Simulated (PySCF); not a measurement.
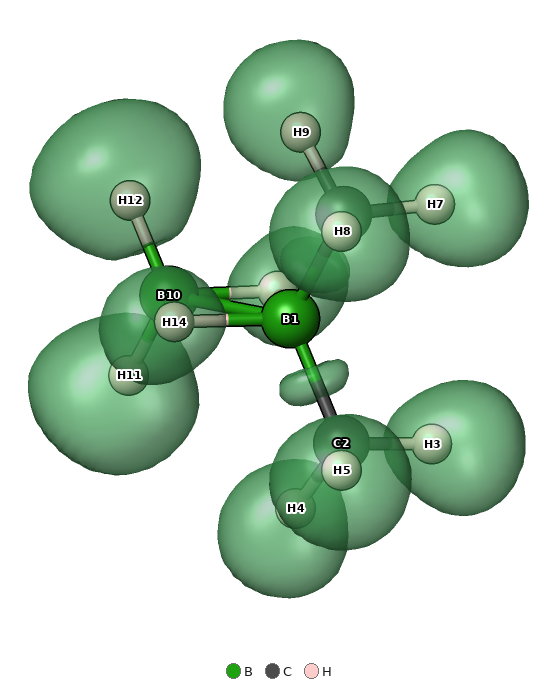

*C2H10B2. Isosurface of the ELF at 0.9 (green), seen at an oblique angle. Only the valence region is drawn (cores and ρ < 0.01 e/Å³ removed).*

Geometry: PBE0-D3(BJ)/def2-SVP.

Method: PBE0/pcSseg-1, SCF density, gas phase, non-relativistic in PySCF.

```xyz
14

B     0.0422   -0.0432    0.0330
C    -0.2387   -0.5024    1.5206
H    -0.2648   -1.6035    1.5786
H    -1.1781   -0.1153    1.9416
H     0.5893   -0.1829    2.1756
C     1.3577   -0.4777   -0.7316
H     1.4310   -1.5774   -0.7665
H     2.2454   -0.1317   -0.1764
H     1.4282   -0.0968   -1.7609
B    -1.1537    0.9958   -0.8019
H    -2.1525    1.3272   -0.2129
H    -0.9403    1.3471   -1.9355
H    -1.0579   -0.2992   -0.7471
H    -0.1272    1.3162   -0.0735
```

What do the ELF domains correspond to?

Answer. The surface consists of two regions between bonded B–C atoms (shared pairs) and ten regions around hydrogen nuclei.

Values along some short contacts:
C–B (1.58 Å): the ELF peaks at about 1 between the atoms; a covalent bond. B–B (1.79 Å): the ELF peaks at about 0.70 between the atoms.

Cost: the PBE0/pcSseg-1 NMR shielding run behind this (14 atoms in its input) took 20 s (wall time) on one thread of Intel Xeon at 2.7 GHz, with a peak memory of 0.59 GiB. The host was shared, so the time is rough.
